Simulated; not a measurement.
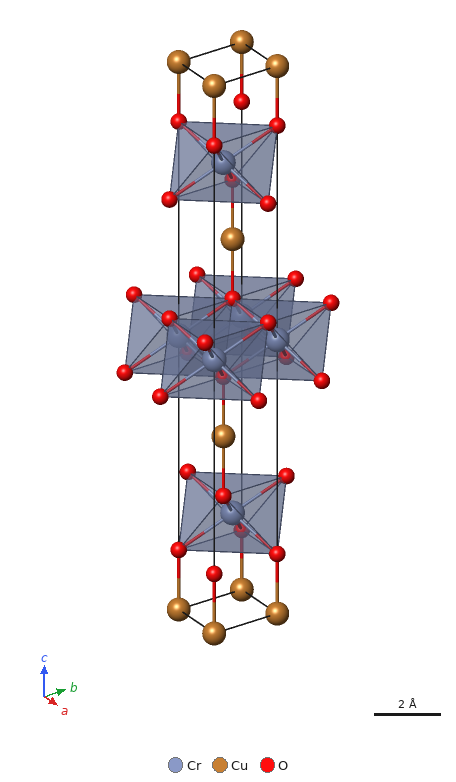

**Figure 1.** The input geometry (polyhedral view of the cell 3 times as large as that of the calculation, set on its symmetry axes, seen slightly off an axis; polyhedra are completed across the faces of the cell).

## Single-point calculation, with input and output: CrCuO2

The run: single-point calculation of CrCuO2 (R-3m, 4 atoms in the cell). Method and program: DFT PBE+U, scalar-relativistic, plane waves, PAW, Ueff = 3.7 eV on Cr d; Ueff = 4 eV on Cu d, spin-polarised.

The structure was built on a prototype by a generator; it need not be a known phase.

The input:
```yaml
crystal:
  lattice:
    - [1.5188430571, 0.8769044495, 5.7475572056]
    - [-1.5188430571, 0.8769044495, 5.7475572056]
    - [0.0, -1.7538088942, 5.7475572063]
  atoms:
    - { symbol: Cr, position: [0.5, 0.5, 0.5], spin: 2.78 }
    - { symbol: Cu, position: [0.0, 0.0, 0.0] }
    - { symbol: O, position: [0.8911706511, 0.8911706511, 0.8911706511] }
    - { symbol: O, position: [0.1088293489, 0.1088293489, 0.1088293489] }
basis:
  ecutwfc: 420
kpoints:
  mp_grid: { grid: [12, 12, 12] }
  band_path:
    path:
      - [0.0, 0.0, 0.0]
      - [0.5, 0.5, 0.5]
      - [0.8178149426, 0.1821850574, 0.5]
      - [0.5, -0.1821850574, 0.1821850574]
      - [0.5, 0.0, 0.0]
      - [0.3410925287, -0.3410925287, 0.0]
      - [0.6589074713, 0.0, 0.3410925287]
      - [0.5, 0.0, 0.5]
      - [0.203125, -0.5, -0.203125]
      - [0.104167, 0.419271, 0.419271]
    npoints: 1
hamiltonian:
  xc: pbe
  hubbard:
    sites:
      - { species: Cr, l: d, u_eff: 3.7 }
      - { species: Cu, l: d, u_eff: 4.0 }
scf:
  occupations: { method: gaussian, width: 0.02 }
  n_extra_bands: 5
output:
  forces: true
  stress: true
  eigenvalues: true
  populations: true
magnetization:
  spin_polarized: true
```

Command:
```bash
dft run input.yaml --threads 2 --pin off --max-ram 5120MiB --backend cpu --events-out ev --progress --plain --runs-dir out
```

Output:
```
Warning: the band count 28 (scf.n_extra_bands) hosts the net moment |M| = 2.7800 μB (N_el = 45) but caps the reachable moment at 2·n_bands − N_el = 11.0000 μB, below the 29 bands that the automatic rule leaves for it — a moment growing past the seed, or the majority channel's smearing tail, pins there with fewer empty majority states than that count leaves; raise or omit scf.n_extra_bands unless the cap is intended
basis.fft_grid_basis auto: the FFT boxes are laid along the combinations [[1, 0, -1], [0, 1, -1], [0, 0, 1]] of the cell's own vectors, 3.038, 3.038 and 6.009 Å long. The dense box has 24×24×45 points. Along the cell's own vectors, as sized, it would have 45×45×45, 3.52 times as many. Of the 12 symmetry operations that the crystal satisfies within crystal.symmetry.tolerance (time reversal apart; of a slab, those that keep its plane) the dense box along the cell's own vectors carries 12, and the one as laid loses 8 of those. basis.fft_grid_basis: typed keeps the cell's own vectors: state it where this run's energies or levels are differenced outside the engine with another run's, or held beside a run that keeps those vectors.
Cr: projections on atomic orbitals take those of the free atom [Ne] 3s2 3p6 3d5 4s1, of charge +0.00 (hamiltonian.pseudopotentials.projection_atoms); the dataset's partial waves leave at most 7.0e-7 of an orbital's norm unspanned inside its sphere
Cu: projections on atomic orbitals take those of the free atom [Ne] 3s2 3p6 3d10 4s1, of charge +0.00 (hamiltonian.pseudopotentials.projection_atoms); the dataset's partial waves leave at most 2.0e-6 of an orbital's norm unspanned inside its sphere
O: projections on atomic orbitals take those of the free atom [He] 2s2 2p4, of charge +0.00 (hamiltonian.pseudopotentials.projection_atoms); the dataset's partial waves leave at most 1.9e-8 of an orbital's norm unspanned inside its sphere
scf.n_extra_bands = 5 over 23 filled bands (N_el = 45.0): the run solves 28 bands
Engine: dft, aarch64-unknown-linux-gnu
Pseudopotentials: kind: paw
Pseudopotential: Cr, paw, valence charge 14, recommended cutoff 420 eV (normal), Cr.paw
Pseudopotential: Cu, paw, valence charge 19, recommended cutoff 420 eV (normal), Cu.paw
Pseudopotential: O, paw, valence charge 6, recommended cutoff 420 eV (normal), O.paw
Functional definition: PBE
  parameter kappa = 0.804
  parameter beta = 0.06672455060314922
  exchange = pbe_x(kappa = kappa, mu = beta*pi^2/3)
  correlation = pbe_c(beta = beta)
Crystal: 4 atoms, lattice volume = 45.930 Å³
Basis set: ecut = 420 eV, 889 PW (Γ), FFT grids on a1−a3, a2−a3, a3, exchange–correlation on 48×48×90 points (8 copies of the dense FFT grid, shifted against one another)
Bands: 28, of which v1, the nominal top of the filled ones, is band 23 counted from 1 (22 counted from 0)
Symmetry: 12 space group operations
Space group: R-3m (ITA 166), of the structure as read, at distance tolerance 3.6e-5 Å
Magnetic group: BNS 166.97 (UNI 1327), of the structure as read, at distance tolerance 3.6e-5 Å
k-points: 189 of 1728
Non-local potential: Cr, projectors of the file, l = 0: 3, l = 1: 2, l = 2: 3, l = 3: 1
Non-local potential: Cu, projectors of the file, l = 0: 3, l = 1: 2, l = 2: 3, l = 3: 1
Non-local potential: O, projectors of the file, l = 0: 2, l = 1: 2, l = 2: 1
PAW form: soft (Blöchl's): semilocal exchange-correlation on the pseudo side does not see the compensation charge
PAW one-centre angular grid: Cr, 590 points (default); XC on 64 Gauss nodes
PAW one-centre angular grid: Cu, 590 points (default); XC on 64 Gauss nodes
PAW one-centre angular grid: O, 110 points (default); XC on 64 Gauss nodes
Initial density: superposition of atomic densities (chi_scale 0.1, normalization cell, long waves kept (reshape's long-wave potential 0.33 eV rms))
Starting moments: Σ|m| = 2.78 μB on 1 of 4 sites
Initial wavefunctions: pseudopotential atomic-orbital guess
Functional: x = pbe(κ = 0.804, μ = 0.2195149727645171), c = pbe(β = 0.06672455060314922)
SCF iter   1: F=—  HF=-11134.519135 eV  |F-HF|=—  |Δ(HF+E_count)|=         —  Δρ=4.48e-2 (↑4.48e-2 ↓4.07e-2)  dr2=1.99e0  dr2_m=2.80e-1  M=3.000 μB ∫|m|=3.377 μB  β_m=1.00  ethr=3.10e-3  ⟨swp⟩=4.8  Hψ=36185  notcnv=0
preconditioner: auto → none  [insulator: Δε(μ)=0.304 eV  Ē_g=10.367 eV  σ=0.020 eV  W_gap=1.00  n_scr=16 (ndim 8)  ℏωp=29.5 eV  f_vac=0.000  D(μ)=0.00/eV (n_scr^D=0)  ε∞_Penn≈9.1]
SCF iter   2: F=—  HF=-11135.162946 eV  |F-HF|=—  |Δ(HF+E_count)|=   6.44e-1  Δρ=3.09e-2 (↑3.09e-2 ↓2.26e-2)  dr2=5.24e-1  dr2_m=2.89e-2  M=3.000 μB ∫|m|=3.549 μB  β_m=1.00  ethr=3.10e-3  ⟨swp⟩=2.1  Hψ=19965  notcnv=0  defer=204
SCF iter   3: F=—  HF=-11135.447082 eV  |F-HF|=—  |Δ(HF+E_count)|=   2.84e-1  Δρ=1.62e-2 (↑1.62e-2 ↓1.23e-2)  dr2=1.52e-1  dr2_m=6.98e-3  M=3.000 μB ∫|m|=3.456 μB  β_m=0.30  ethr=1.17e-3  ⟨swp⟩=2.0  Hψ=18327  notcnv=0  defer=208
SCF iter   4: F=—  HF=-11135.744112 eV  |F-HF|=—  |Δ(HF+E_count)|=   2.97e-1  Δρ=8.90e-3 (↑8.50e-3 ↓8.90e-3)  dr2=1.28e-1  dr2_m=1.08e-3  M=3.000 μB ∫|m|=3.474 μB  β_m=1.00  ethr=3.38e-4  ⟨swp⟩=2.3  Hψ=18693  notcnv=0  defer=208
SCF iter   5: F=—  HF=-11135.827897 eV  |F-HF|=—  |Δ(HF+E_count)|=   8.38e-2  Δρ=4.43e-3 (↑3.73e-3 ↓4.43e-3)  dr2=1.50e-2  dr2_m=1.71e-3  M=3.000 μB ∫|m|=3.414 μB  β_m=0.30  ethr=2.85e-4  ⟨swp⟩=2.0  Hψ=14902  notcnv=0  defer=196
SCF iter   6: F=—  HF=-11135.887588 eV  |F-HF|=—  |Δ(HF+E_count)|=   5.97e-2  Δρ=3.70e-3 (↑3.70e-3 ↓2.98e-3)  dr2=6.35e-3  dr2_m=2.66e-3  M=3.000 μB ∫|m|=3.383 μB  β_m=0.30  ethr=3.34e-5  ⟨swp⟩=2.0  Hψ=12237  notcnv=0  defer=196
SCF iter   7: F=—  HF=-11135.920518 eV  |F-HF|=—  |Δ(HF+E_count)|=   3.29e-2  Δρ=3.17e-3 (↑1.02e-3 ↓3.17e-3)  dr2=2.82e-3  dr2_m=1.73e-3  M=3.000 μB ∫|m|=3.366 μB  β_m=0.30  ethr=1.41e-5  ⟨swp⟩=2.1  Hψ=17393  notcnv=0  defer=196
SCF iter   8: F=—  HF=-11135.938055 eV  |F-HF|=—  |Δ(HF+E_count)|=   1.75e-2  Δρ=2.66e-3 (↑2.66e-3 ↓2.00e-3)  dr2=2.75e-4  dr2_m=2.27e-3  M=3.000 μB ∫|m|=3.342 μB  β_m=0.30  ethr=6.27e-6  ⟨swp⟩=2.2  Hψ=13822  notcnv=0  defer=196
SCF iter   9: F=—  HF=-11135.948692 eV  |F-HF|=—  |Δ(HF+E_count)|=   1.06e-2  Δρ=2.52e-3 (↑2.52e-3 ↓1.82e-3)  dr2=2.63e-4  dr2_m=1.98e-3  M=3.000 μB ∫|m|=3.326 μB  β_m=0.30  ethr=6.12e-7  ⟨swp⟩=2.2  Hψ=16891  notcnv=0  defer=196
SCF iter  10: F=—  HF=-11135.954909 eV  |F-HF|=—  |Δ(HF+E_count)|=   6.22e-3  Δρ=2.40e-3 (↑1.15e-3 ↓2.40e-3)  dr2=9.81e-4  dr2_m=1.27e-3  M=3.000 μB ∫|m|=3.315 μB  β_m=0.30  ethr=5.85e-7  ⟨swp⟩=2.0  Hψ=20365  notcnv=0  defer=196
SCF iter  11: F=—  HF=-11135.958309 eV  |F-HF|=—  |Δ(HF+E_count)|=   3.40e-3  Δρ=2.45e-3 (↑2.45e-3 ↓1.25e-3)  dr2=7.75e-4  dr2_m=1.44e-3  M=3.000 μB ∫|m|=3.299 μB  β_m=0.30  ethr=5.85e-7  ⟨swp⟩=2.0  Hψ=20319  notcnv=0  defer=196
SCF iter  12: F=—  HF=-11135.960413 eV  |F-HF|=—  |Δ(HF+E_count)|=   2.10e-3  Δρ=1.90e-3 (↑1.90e-3 ↓1.24e-3)  dr2=2.40e-4  dr2_m=1.03e-3  M=3.000 μB ∫|m|=3.290 μB  β_m=0.30  ethr=5.85e-7  ⟨swp⟩=2.3  Hψ=16646  notcnv=0  defer=196
SCF iter  13: F=—  HF=-11135.961670 eV  |F-HF|=—  |Δ(HF+E_count)|=   1.26e-3  Δρ=1.41e-3 (↑1.12e-3 ↓1.41e-3)  dr2=4.65e-5  dr2_m=6.73e-4  M=3.000 μB ∫|m|=3.283 μB  β_m=0.30  ethr=5.34e-7  ⟨swp⟩=2.0  Hψ=18136  notcnv=0  defer=196
SCF iter  14: F=—  HF=-11135.962439 eV  |F-HF|=—  |Δ(HF+E_count)|=   7.69e-4  Δρ=1.35e-3 (↑1.35e-3 ↓9.98e-4)  dr2=6.74e-5  dr2_m=5.77e-4  M=3.000 μB ∫|m|=3.276 μB  β_m=0.30  ethr=1.03e-7  ⟨swp⟩=2.0  Hψ=15255  notcnv=0  defer=196
Mixer restart at iter 14: flushing history
spin-set hold released at iteration 14 (site moments contracting): the magnetisation degrees of freedom join the quasi-Newton model from the next iteration; the mixer history was flushed
SCF iter  15: F=—  HF=-11135.962929 eV  |F-HF|=—  |Δ(HF+E_count)|=   4.90e-4  Δρ=9.91e-4 (↑9.91e-4 ↓9.70e-4)  dr2=2.73e-6  dr2_m=4.04e-4  M=3.000 μB ∫|m|=3.270 μB  β_m=0.65  ethr=1.03e-7  ⟨swp⟩=2.0  Hψ=16990  notcnv=0  defer=196
SCF iter  16: F=—  HF=-11135.964122 eV  |F-HF|=—  |Δ(HF+E_count)|=   1.19e-3  Δρ=1.55e-3 (↑1.55e-3 ↓4.25e-4)  dr2=1.84e-3  dr2_m=1.45e-4  M=3.000 μB ∫|m|=3.248 μB  β_m=0.65  ethr=6.08e-9  ⟨swp⟩=3.2  Hψ=25963  notcnv=0  defer=196
SCF iter  17: F=—  HF=-11135.963838 eV  |F-HF|=—  |Δ(HF+E_count)|=   2.84e-4  Δρ=2.20e-4 (↑1.62e-4 ↓2.20e-4)  dr2=4.07e-5  dr2_m=3.98e-6  M=3.000 μB ∫|m|=3.242 μB  β_m=0.71  ethr=6.08e-9  ⟨swp⟩=3.2  Hψ=26856  notcnv=0  defer=196
SCF iter  18: F=—  HF=-11135.963867 eV  |F-HF|=—  |Δ(HF+E_count)|=   2.91e-5  Δρ=3.20e-4 (↑3.16e-4 ↓3.20e-4)  dr2=1.19e-4  dr2_m=4.90e-7  M=3.000 μB ∫|m|=3.241 μB  β_m=0.50  ethr=6.08e-9  ⟨swp⟩=3.0  Hψ=21940  notcnv=0  defer=196  recentre
SCF iter  19: F=—  HF=-11135.963840 eV  |F-HF|=—  |Δ(HF+E_count)|=   2.70e-5  Δρ=2.47e-5 (↑2.47e-5 ↓1.73e-5)  dr2=2.03e-7  dr2_m=1.43e-7  M=3.000 μB ∫|m|=3.241 μB  β_m=0.67  ethr=6.08e-9  ⟨swp⟩=2.9  Hψ=20797  notcnv=0  defer=196
iter 20 met the thresholds in force, and the SCF goes on: an eigenvalue changes by 0.63 meV, over its tolerance of 0.50 meV (output.eigenvalues, Limitations)
SCF iter  20: F=-11135.963840 eV  HF=-11135.963840 eV  |F-HF|=3.16e-8  |Δ(HF+E_count)|=   1.32e-7  Δρ=1.03e-5 (↑4.79e-6 ↓1.03e-5)  dr2=4.89e-8  dr2_m=1.67e-8  M=3.000 μB ∫|m|=3.241 μB  β_m=0.72  ethr=2.22e-10  ⟨swp⟩=7.0  Hψ=41205  notcnv=0
iter 21 met the thresholds in force, and the SCF goes on: an eigenvalue changes by 0.83 meV, over its tolerance of 0.50 meV (output.eigenvalues, Limitations)
SCF iter  21: F=-11135.963840 eV  HF=-11135.963840 eV  |F-HF|=3.84e-8  |Δ(HF+E_count)|=   1.20e-8  Δρ=7.16e-6 (↑7.16e-6 ↓1.96e-6)  dr2=4.44e-8  dr2_m=3.98e-9  M=3.000 μB ∫|m|=3.241 μB  β_m=1.00  ethr=1.09e-10  ⟨swp⟩=2.0  Hψ=35768  notcnv=0
Mixer restart at iter 21: flushing history
SCF iter  22: F=-11135.963840 eV  HF=-11135.963840 eV  |F-HF|=1.91e-7  |Δ(HF+E_count)|=   4.77e-8  Δρ=9.03e-6 (↑9.03e-6 ↓7.66e-6)  dr2=2.04e-7  dr2_m=1.68e-9  M=3.000 μB ∫|m|=3.241 μB  β_m=1.00  ethr=9.86e-11  ⟨swp⟩=2.1  Hψ=18556  notcnv=0  κ⁻¹=1.0e0(r=1)
SCF iter  23: F=-11135.963840 eV  HF=-11135.963840 eV  |F-HF|=2.01e-8  |Δ(HF+E_count)|=   5.44e-8  Δρ=3.79e-6 (↑3.79e-6 ↓3.52e-6)  dr2=1.85e-8  dr2_m=3.19e-10  M=3.000 μB ∫|m|=3.241 μB  ethr=9.86e-11  ⟨swp⟩=2.0  Hψ=34306  notcnv=0
SCF 1 converged in 23 iterations: F = -11135.963840 eV  dr2 = 1.85e-8
  greatest PAW one-centre occupation: 1.000 electrons in one spin orbital (limit 2), on the Cu atom at site 1 (counted from 0), in its partial waves of l = 0
```

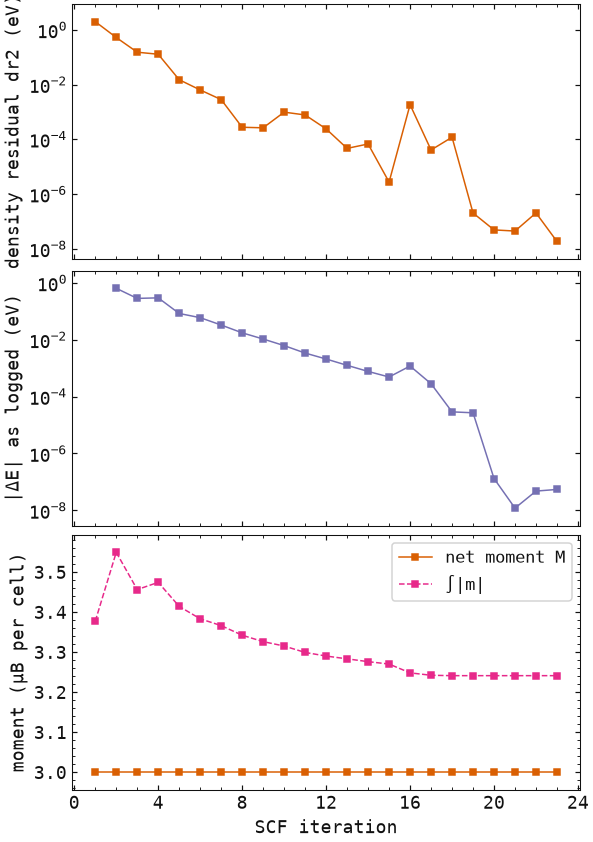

**Figure 2.** Convergence of the self-consistent field: density residual dr2, size of the energy change and magnetic moment against the SCF iteration. The residual falls unevenly and jumps up by a factor of two or more 4 times on the way down. The net moment stays at 3.0 μB per cell.

```
NSCF: frozen V_eff on 10 k-points
SCF converged after 23 iterations
an eigenvalue changed by more than its tolerance at an iteration that met the thresholds in force, so the SCF went on 2 times, its first undamped step at iteration 21: the last check found none over its tolerance
Magnetization: 3.0000 μB (24.0000 up, 21.0000 down)
Absolute magnetization: 3.2417 μB (∫|ρ↑−ρ↓|, with the PAW one-centre terms)
Spin contamination: 0.0359 ħ² per cell (⟨S²⟩ above its minimum at these occupations)
Per-site moments (μB) at R_I (Å): [(2.528334808477784, 0.8322276032598067), (-0.0046673704415341145, 0.7740598492394768), (-0.047226701294495146, 0.7740598492394778), (-0.0472267012944952, 0.7740598492394768)]
Free energy (F): -11135.963840 eV
Harris-Foulkes:  -11135.963840 eV  (|F-HF|=2.01e-8)
Internal energy: -11135.963840 eV  (E = F + TS)
E sigma→0 (E₀):  -11135.963840 eV
Fermi energy:    11.033658 eV
--- Per-component energies (eV) ---
  E_band       = -718.650037
  E_kinetic    = 988.463016
  E_local      = -7059.366233  (includes V_loc(G=0)·N_el)
  E_nonlocal   = 576.159419
  E_hartree    = 3025.834408
  E_xc         = -372.995481
  E_vxc        = -476.870634  (∫ρ·V_xc dr)
  E_hubbard    = 2.374573  (on-site DFT+U / exact-exchange correction)
  E_vhub       = -22.682431  (the Hubbard potential's part of the band-sum identity)
  E_paw        = -3182.351707  (= ΣΔE_a)
  E_vpaw       = -776.034364  (= ΣTr[D̂ρ^β])
  E_aug_tail   = 0.005274  (compensation charges beyond the density's cutoff)
  E_ewald      = -5114.087108
  E_smearing   = -0.000000  (= −TS)
  E_closure    = 0.000000  (closes the sum)
  Σ components = -11135.963840   (vs F -11135.963840, Δ=0.00e0)
--- Forces (eV/Å), atoms counted from 1 ---
  atom   1  Cr    -0.00000000     0.00000000     0.00000000
  atom   2  Cu     0.00000000     0.00000000     0.00000000
  atom   3  O     -0.00000000    -0.00000000    -0.00061412
  atom   4  O      0.00000000     0.00000000     0.00061412
  max |Σ_I F_I| component: 8.82e-30 eV/Å
--- Stress (GPa, compression-positive) ---
        0.006493       0.000000       0.000000
        0.000000       0.006493      -0.000000
        0.000000      -0.000000      -0.007383
  P = ⅓ Tr σ = 0.0019 GPa (0.019 kbar)
--- Band table (eV; the first three rows and the last of 378) ---
  k-point 0 ↑: bands = ["-100.1909", "-62.6335", "-57.6607", "-57.5601", "-57.5601", "-33.9378", "-33.9040", "-33.9040", "-8.9172", "-7.3940", "2.6484", "5.1129", "5.1129", "6.6698", "7.3119", "7.4338", "7.4338", "7.6060", "7.6060", "8.3352", "8.3352", "8.3936", "8.3936", "8.6947", "12.7537", "13.7834", "13.7834", "17.3946"]
  k-point 1 ↑: bands = ["-100.1907", "-62.6317", "-57.6607", "-57.5607", "-57.5602", "-33.9362", "-33.9138", "-33.9061", "-8.8515", "-7.3978", "2.7502", "4.9235", "5.1825", "6.6588", "7.2403", "7.3603", "7.4766", "7.5939", "7.6275", "7.9947", "8.1193", "8.5815", "8.7346", "8.7700", "12.8805", "13.6043", "13.7473", "17.6878"]
  k-point 2 ↑: bands = ["-100.1903", "-62.6275", "-57.6605", "-57.5625", "-57.5607", "-33.9404", "-33.9317", "-33.9120", "-8.6678", "-7.4103", "3.0389", "4.5396", "5.3775", "6.3289", "7.0322", "7.0881", "7.4468", "7.7137", "7.7572", "7.8186", "8.1066", "8.7005", "8.8526", "9.0748", "13.0136", "13.3897", "13.6630", "18.3776"]
  k-point 188 ↓: bands = ["-100.1991", "-59.5138", "-57.6726", "-57.5672", "-57.5672", "-30.8891", "-30.8891", "-30.8074", "-8.7241", "-7.6487", "4.8848", "5.4969", "6.2204", "6.2204", "6.8131", "7.0437", "7.0437", "7.5541", "7.5541", "9.2457", "9.2457", "14.0126", "14.0126", "14.0477", "14.5961", "15.3724", "15.3724", "16.5454"]
Occupation matrices written to [file]
--- Löwdin populations: 4 sites ---
  site symbol       q [e]    m [muB]
     0     Cr     12.6923     3.0119
     1     Cu     18.4595     0.0262
     2      O      6.8317    -0.0425
     3      O      6.8317    -0.0425
  spilling = 0.004106 (of n_electrons = 45.000000)
```

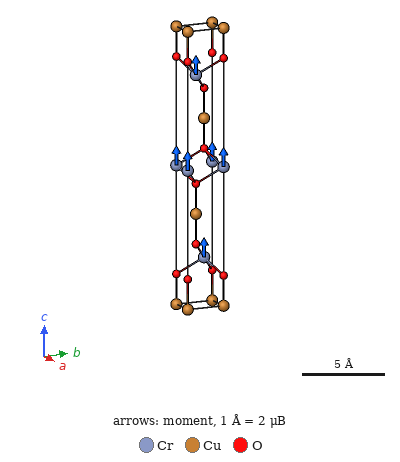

**Figure 3.** Magnetic moments of the sites as blue arrows (ball-and-stick view of the cell 3 times as large as that of the calculation, set on its symmetry axes, seen slightly off an axis); small moments hardly show. The run is collinear, so the axis drawn is arbitrary. Site moments: Cr1 (2.53 μB). They are counted near the atoms and needn't add up to the moment of the cell. Atoms are counted from 1 in the order of the input.

Results in brief:

```tsv
quantity	value
outcome	converged
space group (tolerance 0.01 Å)	R-3m (166)
electrons treated	45
free energy	−11135.9638 eV
Fermi energy	11.034 eV
gap on the k-point mesh	1.94 eV
gap on the band path	1.93 eV
net moment of the cell	3.00 μB
integrated absolute moment	3.24 μB
pressure	0.00 GPa
largest force (length of the vector)	0.001 eV/Å
hardware	2 threads of Arm Neoverse V1, 24 GiB of memory available, shared host
wall time	48 s (CPU time 92 s)
peak memory	0.77 GiB
```

Notes:

The electronic state found may not be the lowest one.
